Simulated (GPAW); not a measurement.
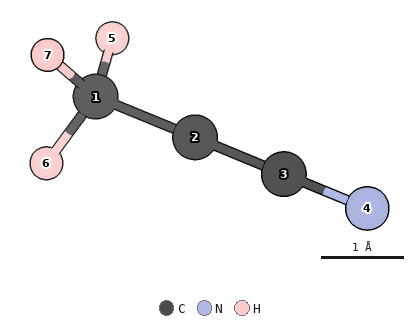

Fig. 1: The input geometry (ball-and-stick view, seen at a tilt; atoms are numbered from 1 in the order of the input). Bond lengths as drawn: C–C 1.27 to 1.43 Å, C–H 1.09 Å and C–N 1.20 Å.

**Run report: C₃H₃N, calculation of the molecule and its ions (part 1 of 2)**

System: C₃H₃N, multiplicity 3.
Method: RPBE/plane waves, UKS, dispersion D3(0), scalar-relativistic datasets (GPAW 26.7.0).

The geometry comes from this level: GFN2-xTB. Figures and captions count atoms from 1; the log counts them from 0 in places.

Input file (c3h3n_ipea.py):
```python
from ase import Atoms
from ase.calculators.mixing import SumCalculator
from dftd3.ase import DFTD3
from gpaw import GPAW, PW

# Set up the molecule
mol = Atoms("CCCNHHH",
    positions=[[ -0.562330,   0.772350,  -0.223310],
               [  0.254830,  -0.349880,   0.099620],
               [  0.984960,  -1.353510,   0.391580],
               [  1.671750,  -2.295440,   0.663800],
               [ -1.063000,   0.620170,  -1.184540],
               [ -1.328520,   0.924090,   0.543420],
               [  0.042320,   1.682210,  -0.290580]])
mol.center(vacuum=3.0)

energies = {}
for name, charge, unpaired in [("neutral", 0, 2), ("oxidised", 1, 1)]:
    mol.set_initial_magnetic_moments([unpaired / len(mol)] * len(mol))
    dft = GPAW(mode=PW(600),
               xc="RPBE",
               charge=charge,
               occupations={"name": "fermi-dirac", "width": 0.0, "fixmagmom": unpaired > 0},
               maxiter=120,
               symmetry="off",
               legacy_gpaw=True,
               txt="-")
    mol.calc = SumCalculator([DFTD3(method="RPBE", damping="d3zero"), dft])
    energies[name] = mol.get_potential_energy()
    print(f'{name:10} {energies[name]:12.5f} eV')

ip = energies["oxidised"] - energies["neutral"]
print(f"Vertical IP = {ip:.3f} eV")
```

Hardware: 1 thread of Intel Xeon @ 2.50GHz (Skylake/Cascade Lake), 64 GiB of memory available, shared host.

Launch command:
```bash
python3 -u c3h3n_ipea.py | tee c3h3n_ipea.out
```

Output:
```
___ ___ ___ _ _ _
 |   |   |_  | | | |
 | | | | | . | | | |
 |__ |  _|___|_____|  26.7.0
 |___|_|

units:  Angstrom and eV
cores:  1
OpenMP: False

Versions:
  Python: 3.12.14
  ASE:    3.29.0
  Numpy:  2.5.5
  Scipy:  1.18.1
  Libxc:  7.0.0

        _gpaw.cpython-312-x86_64-linux-gnu.so

Input parameters:
  maxiter: 120
  mode: {ecut: 600.0,
         name: pw}
  occupations: {fixmagmom: True,
                name: fermi-dirac,
                width: 0.0}
  symmetry: off
  xc: RPBE

System changes: positions, numbers, cell, pbc, initial_charges, initial_magmoms

Initialize ...

species:
  C:
    name:    Carbon
    Z:       6.0
    valence: 4
    core:    2
    charge:  0.0  # [|e|]
    file:    C.RPBE.gz
    compensation charges:
      type: gauss
      rc: 0.20  # [Å]
      lmax: 2
    cutoffs:
      filter: 1.14  # [Å]
      core: 1.14  # [Å]
    projectors
    | kind |    occ | energy [eV] | rcut [Å] |
    |------|--------|-------------|----------|
    |   2s |  2.000 |     -13.815 |    0.635 |
    |   2p |  2.000 |      -5.254 |    0.635 |
    |    s |        |      13.396 |    0.635 |
    |    p |        |      21.957 |    0.635 |
    |    d |        |       0.000 |    0.635 |

    Using partial waves for C as LCAO basis

  N:
    name:    Nitrogen
    Z:       7.0
    valence: 5
    core:    2
    charge:  0.0  # [|e|]
    file:    N.RPBE.gz
    compensation charges:
      type: gauss
      rc: 0.18  # [Å]
      lmax: 2
    cutoffs:
      filter: 1.11  # [Å]
      core: 0.96  # [Å]
    projectors
    | kind |    occ | energy [eV] | rcut [Å] |
    |------|--------|-------------|----------|
    |   2s |  2.000 |     -18.658 |    0.603 |
    |   2p |  3.000 |      -7.050 |    0.529 |
    |    s |        |       8.553 |    0.603 |
    |    p |        |      20.161 |    0.529 |
    |    d |        |       0.000 |    0.577 |

    Using partial waves for N as LCAO basis

  H:
    name:    Hydrogen
    Z:       1.0
    valence: 1
    core:    0
    charge:  0.0  # [|e|]
    file:    H.RPBE.gz
    compensation charges:
      type: gauss
      rc: 0.15  # [Å]
      lmax: 2
    cutoffs:
      filter: 0.85  # [Å]
      core: 0.53  # [Å]
    projectors
    | kind |    occ | energy [eV] | rcut [Å] |
    |------|--------|-------------|----------|
    |   1s |  1.000 |      -6.572 |    0.476 |
    |    s |        |      20.639 |    0.476 |
    |    p |        |       0.000 |    0.476 |

    Using partial waves for H as LCAO basis

Reference energy: -4609.712893  # eV

Spin-polarized calculation.
Initial magnetic moment: 2.000000

Convergence criteria:
 Maximum [total energy] change in last 3 cyles: 0.0005 eV / valence electron
 Maximum integral of absolute [dens]ity change: 0.0001 electrons / valence electron
 Maximum integral of absolute [eigenst]ate change: 4e-08 eV^2 / valence electron
 Maximum number of scf [iter]ations: 120
 (Square brackets indicate name in SCF output, whereas a 'c' in
 the SCF output indicates the quantity has converged.)

Symmetries present (total): 1

  ( 1  0  0)
  ( 0  1  0)
  ( 0  0  1)

1 k-point (Gamma)
1 k-point in the irreducible part of the Brillouin zone
       k-points in crystal coordinates                weights
   0:     0.00000000    0.00000000    0.00000000          1/1

Wave functions: Plane wave expansion
  Cutoff energy: 600.000 eV
  Number of coefficients: 23463 (reduced to 11732)
  Pulay-stress correction: 0.000000 eV/Ang^3 (de/decut=0.000000)
  Using FFTW library
  ScaLapack parameters: grid=1x1, blocksize=None
  Wavefunction extrapolation:
    Improved wavefunction reuse through dual PAW basis

Occupation numbers: Fixed magnetic moment: 2.000
# Zero width

Eigensolver
   Davidson(niter=2)

Densities:
  Coarse grid: 54*60*45 grid
  Fine grid: 108*120*90 grid
  Total Charge: 0.000000

Density mixing:
  Method: fullspin
  Backend: msr1
  Linear mixing parameter: 0.05
  old densities: 10
  Width of damping distribution: 1.1
  Damping of long wavelength oscillations: 20

Hamiltonian:
  XC and Coulomb potentials evaluated on a 108*120*90 grid
  Using the RPBE Exchange-Correlation functional
  External potential:
    NoExternalPotential

XC parameters: RPBE with 2 nearest neighbor stencil

Memory estimate:
  Process memory now: 179.18 MiB
  Calculator: 144.25 MiB
    Density: 98.74 MiB
      Arrays: 38.93 MiB
      Localized functions: 37.56 MiB
      Mixer: 22.25 MiB
    Hamiltonian: 29.94 MiB
      Arrays: 28.92 MiB
      XC: 0.00 MiB
      Poisson: 0.00 MiB
      vbar: 1.01 MiB
    Wavefunctions: 15.57 MiB
      Arrays psit_nG: 6.44 MiB
      Eigensolver: 4.14 MiB
      Projections: 0.02 MiB
      Projectors: 1.97 MiB
      PW-descriptor: 3.00 MiB

Total number of cores used: 1

Number of atoms: 7
Number of atomic orbitals: 19
Number of bands in calculation: 18
Number of valence electrons: 20
Bands to converge: occupied

... initialized

Initializing position-dependent things.

Density initialized from atomic densities
Creating initial wave functions:
  18 bands from LCAO basis set

       .---------------------.
      /|                     |
     / |                     |
    /  |                     |
   /   |                     |
  /    |                     |
 *     |    H                |
 |     |      C H            |
 |     |       CCN           |
 |     |     H               |
 |     .---------------------.
 |    /                     /
 |   /                     /
 |  /                     /
 | /                     /
 |/                     /
 *---------------------*

Atomic positions and initial magnetic moments

Positions:
   0 C      3.766190    6.067790    3.961230    ( 0.0000,  0.0000,  0.2857)
   1 C      4.583350    4.945560    4.284160    ( 0.0000,  0.0000,  0.2857)
   2 C      5.313480    3.941930    4.576120    ( 0.0000,  0.0000,  0.2857)
   3 N      6.000270    3.000000    4.848340    ( 0.0000,  0.0000,  0.2857)
   4 H      3.265520    5.915610    3.000000    ( 0.0000,  0.0000,  0.2857)
   5 H      3.000000    6.219530    4.727960    ( 0.0000,  0.0000,  0.2857)
   6 H      4.370840    6.977650    3.893960    ( 0.0000,  0.0000,  0.2857)

Unit cell:
           periodic     x           y           z      points  spacing
  1. axis:    no     9.000270    0.000000    0.000000    54     0.1667
  2. axis:    no     0.000000    9.977650    0.000000    60     0.1663
  3. axis:    no     0.000000    0.000000    7.848340    45     0.1744

  Lengths:   9.000270   9.977650   7.848340
  Angles:   90.000000  90.000000  90.000000

Effective grid spacing dv^(1/3) = 0.1691

iter:   1 00:00:03   -44.186715                   +1.9962
iter:   2 00:00:05   -43.719018   -0.97  -0.64    +1.9964
iter:   3 00:00:07   -42.063803   -0.29  -0.66    +1.9990
iter:   4 00:00:09   -41.389032   -1.08  -1.04    +1.9994
iter:   5 00:00:11   -41.143746   -1.64  -1.26    +1.9994
iter:   6 00:00:13   -41.187166   -2.04  -1.52    +2.0000
iter:   7 00:00:14   -41.189084   -3.16  -1.97    +2.0001
iter:   8 00:00:16   -41.191381c  -3.19  -2.15    +2.0001
iter:   9 00:00:19   -41.191254c  -3.73  -2.64    +2.0000
iter:  10 00:00:21   -41.191040c  -4.19  -2.76    +2.0000
iter:  11 00:00:23   -41.191050c  -5.47  -3.23    +2.0000
iter:  12 00:00:25   -41.191048c  -5.64  -3.69    +2.0000
iter:  13 00:00:27   -41.191050c  -6.20  -3.73    +2.0000
iter:  14 00:00:29   -41.191050c  -6.88  -4.21c   +2.0000
iter:  15 00:00:31   -41.191050c  -7.33  -4.43c   +2.0000
iter:  16 00:00:33   -41.191050c  -8.49c -4.73c   +2.0000

Converged after 16 iterations.

Dipole moment: (-0.562993, 0.772891, -0.223936) |e|*Ang

Total magnetic moment: (0.000000, 0.000000, 2.000000)
Local magnetic moments:
   0 C  ( 0.000000,  0.000000, -0.017286)
   1 C  ( 0.000000,  0.000000,  0.423337)
   2 C  ( 0.000000,  0.000000, -0.081658)
   3 N  ( 0.000000,  0.000000,  0.327195)
   4 H  ( 0.000000,  0.000000,  0.021708)
   5 H  ( 0.000000,  0.000000,  0.021725)
   6 H  ( 0.000000,  0.000000,  0.021772)

Energy contributions relative to reference atoms: (reference = -4609.712893)

Kinetic:        +46.726018
Potential:      -49.195547
External:        +0.000000
XC:             -38.773173
Entropy (-ST):   +0.000000
Local:           +0.051653
SIC:             +0.000000
--------------------------
Free energy:    -41.191050
Extrapolated:   -41.191050

Spin contamination: 0.191386 electrons
                   Up                     Down
 Band  Eigenvalues  Occupancy  Eigenvalues  Occupancy
    0    -22.38378    1.00000    -21.67253    1.00000
    1    -19.94538    1.00000    -19.30405    1.00000
    2    -17.28251    1.00000    -16.72865    1.00000
    3    -11.94895    1.00000    -11.58106    1.00000
    4    -11.01336    1.00000    -10.66473    1.00000
    5    -11.00790    1.00000    -10.65822    1.00000
    6     -8.78853    1.00000     -8.09084    1.00000
    7     -8.78751    1.00000     -8.08964    1.00000
    8     -8.55086    1.00000     -7.93451    1.00000
    9     -5.13494    1.00000     -3.27913    0.00000
   10     -5.13287    1.00000     -3.27592    0.00000
   11     -0.69269    0.00000     -0.56503    0.00000
   12      0.81833    0.00000      0.96211    0.00000
   13      0.88429    0.00000      1.03523    0.00000
   14      1.17580    0.00000      1.32014    0.00000
   15      1.29856    0.00000      1.45766    0.00000
   16      1.63860    0.00000      1.73870    0.00000
   17      1.76696    0.00000      1.85049    0.00000

Fermi levels: -1.98431, -4.20600

neutral       -41.27864 eV

  ___ ___ ___ _ _ _
 |   |   |_  | | | |
 | | | | | . | | | |
 |__ |  _|___|_____|  26.7.0
 |___|_|

units:  Angstrom and eV
cores:  1
OpenMP: False

Versions:
  Python: 3.12.14
  ASE:    3.29.0
  Numpy:  2.5.5
  Scipy:  1.18.1
  Libxc:  7.0.0

        _gpaw.cpython-312-x86_64-linux-gnu.so

Input parameters:
  charge: 1
  maxiter: 120
  mode: {ecut: 600.0,
         name: pw}
  occupations: {fixmagmom: True,
                name: fermi-dirac,
                width: 0.0}
  symmetry: off
  xc: RPBE

Timing:                              incl.     excl.
```

Cost: the GPAW run behind this (7 atoms in its input) took 2.8 min (wall time) on one thread of Intel Xeon Platinum 8259CL (Skylake/Cascade Lake). The machine was shared with other jobs.
